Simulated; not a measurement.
## 2H-MoS2 3 layers, 2H (AA'): dipole of the cell against applied field, fitted and tested on a withheld row

System: 2H-MoS2 3 layers, 2H (AA'), 6 S and 3 Mo in the cell. Cell as run: a = 3.151, b = 3.151, c = 33.245 Å, angles 90.0, 90.0, 120.0°, 9 atoms. From the study “3-layer 2H-MoS2 (2H stacking) in a perpendicular field”.

Method: plane-wave DFT, PBE-D3(BJ), built-in PAW; response to a field along the normal, atoms held. The program's warnings: xc potential rough in thin density. Semilocal functionals give gaps that are too small, and excitons are not included. Spin-orbit coupling is left out, which matters for the bands of elements this heavy.

Computed values, one withheld:

| applied field (V/Å) | dipole of the cell (e·Å) |
| --- | --- |
| -0.4 | -0.2952 |
| -0.3 | -0.2213 |
| -0.2 | -0.1475 |
| -0.1 | -0.0737 |
| -0.05 | -0.0369 |
| 0 | 0.0000 |
| 0.05 | 0.0369 |
| 0.1 | 0.0737 |
| 0.2 | 0.1475 |
| 0.3 | ? |
| 0.4 | 0.2952 |

**Question.** Fit the rows given and predict the dipole of the cell at applied field = 0.3 V/Å.

**Law.** In a weak field the induced dipole is proportional to the field, so the points should lie on a straight line whose intercept is the permanent dipole. In symbols, p = c0 + c1 F, with dipole of the cell in e·Å.

**Fit.** Least squares on 10 rows: the means are -0.03 for F and -0.02213 for the value; the sums about the means are Sxx = 0.506 and Sxy = 0.373341. So c1 = Sxy/Sxx = 0.737828 and c0 = -0.02213 − c1 × (-0.03) = 4.8419e-6.

| applied field (V/Å) | computed | fit | computed − fit |
| --- | --- | --- | --- |
| -0.4 | -0.2952 | -0.29513 | -0.00007 |
| -0.3 | -0.2213 | -0.22134 | 0.00004 |
| -0.2 | -0.1475 | -0.14756 | 0.00006 |
| -0.1 | -0.0737 | -0.07378 | 0.00008 |
| -0.05 | -0.0369 | -0.03689 | -0.00001 |
| 0 | 0.0000 | 0.00000 | 0.00000 |
| 0.05 | 0.0369 | 0.03690 | 0.00000 |
| 0.1 | 0.0737 | 0.07379 | -0.00009 |
| 0.2 | 0.1475 | 0.14757 | -0.00007 |
| 0.4 | 0.2952 | 0.29514 | 0.00006 |

The slope, 0.738 e Å²/V, is the response of the cell; times 14.40 eV Å it is a polarisability volume α of 10.6 Å³. Over the cell's area of 8.598 Å², 4πα/A = 15.5 Å, which in a slab model is d (1 − 1/ε).

**Prediction.** At applied field = 0.3 V/Å the law predicts 0.22135 e·Å. The computed value is 0.2213 e·Å, within one unit of its last digit of the prediction. The row lies between fitted rows, so this is an interpolation. The miss is of the size of the rounding of the printed values.

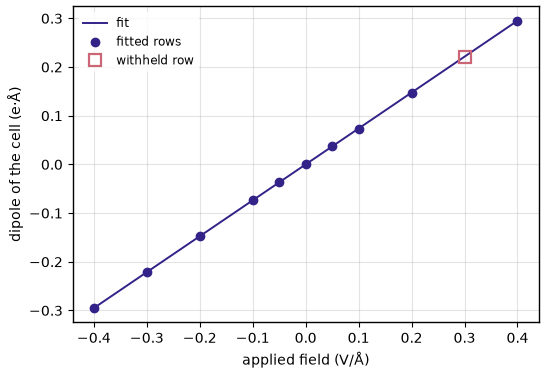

The rows, the fitted law and the withheld row.

Measured cost of this study's runs, whether or not they are used above (PBE-D3(BJ), MoS2, 9 atoms, k-mesh 18×18×1, cutoff 420 eV), all on 4 threads of Intel Xeon at 2.70GHz, shared host:

| run | runs | wall time |
| --- | --- | --- |
| SCF, bands and DOS | 1 | 27 s |
| SCF and bands | 10 | 25 to 30 s each |

[Hosts, paths, dates, database ids (printed as entryN), source tags and the programs' standing remarks are cut or masked in the printed files.]

[Maps of the electrostatic potential energy from the program leave out the sawtooth potential of an applied field or a dipole correction, so their vacuum need not be flat; planar profiles and work functions include it.]
